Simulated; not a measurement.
Two G0W0 runs on WSi2N4/WSi2N4 (MoSi2N4 type multilayer).

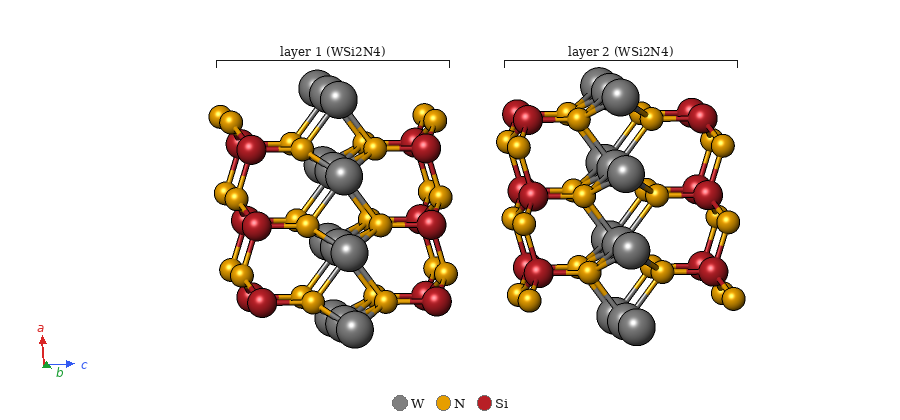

The structure (tungsten grey, nitrogen orange, silicon red). Bonds to atoms that aren't drawn are left out. 3×2×1 cells are drawn. Some periodic images of atoms are drawn too.

The cell holds 14 atoms: 2 W, 8 N and 4 Si. Its edges and angles: a = 2.885 Å, b = 2.885 Å, c = 56.300 Å, α = 90.0°, β = 90.0°, γ = 120.0°. It derives from N4Si2W1. Regions: layer 1 (WSi2N4), 7 atoms (1 W, 4 N and 2 Si); layer 2 (WSi2N4), 7 atoms (1 W, 4 N and 2 Si). Vacuum lies along c.

```xyz
14
Lattice="2.8846 0.0000 0.0000 -1.4423 2.4981 0.0000 0.0000 0.0000 56.3000" Properties=species:S:1:pos:R:3
W     0.0000    0.0000   23.3471
N     0.0000    1.6654   24.5880
N     0.0000    1.6654   22.1050
Si    0.0000    1.6654   26.3214
Si    0.0000    1.6654   20.3699
N     1.4423    0.8327   26.8170
N     1.4423    0.8327   19.8628
W     0.0000    0.0000   32.9529
N     1.4423    0.8327   34.1950
N     1.4423    0.8327   31.7120
Si    1.4423    0.8327   35.9301
Si    1.4423    0.8327   29.9786
N     0.0000    1.6654   36.4372
N     0.0000    1.6654   29.4830
```

The structure was relaxed with PBEsol-D3(BJ). The runs that relaxed it are not among those shown. Spin-orbit coupling is left out unless a run names it.

The first (start PBEsol, 9×9×1 mesh, 482 empty bands, screening to 65 eV, PAW set soft_1 files; 1 × NVIDIA H100 80GB HBM3 (shared by 6 runs) with 2 threads of AMD EPYC 7R13 (Zen 3), shared host) gave, on its mesh: starting gap 1.99 eV, G0W0 gap 2.79 eV, mean of 1 + 4πα/V (set by the cell height) 2.80, 2.2 min.

Q: The second changes empty bands from 482 to 198 and screening cutoff (eV) from 65.0 to 36. What does it give?

It gave: starting gap 1.99 eV, G0W0 gap 2.85 eV, mean of 1 + 4πα/V (set by the cell height) 2.81, 76 s. The G0W0 gap moves by +0.06 eV, +0.00 eV from the start and +0.06 eV from the correction.

Limits: not at the basis limit; coarse mesh for a sheet; no spin-orbit coupling.

[Paths, hosts, dates, memory and timing lines, banners, echoed tables and standing remarks are left out of the program output.]

[Logs are printed without paths, hosts, clocks, repeated set-up lines and the standing remarks that a program may print on its own settings, such as how far it seeks lower states.]

[Runs of the session that timed out or met a known fault of the program may be left out.]

[Cells called generated may have been cut or substituted from an entry of the Crystallography Open Database or the Materials Project.]

[Hosts, paths, dates, database ids (printed as entryN), source tags and the programs' standing remarks are cut or masked in the printed files.]
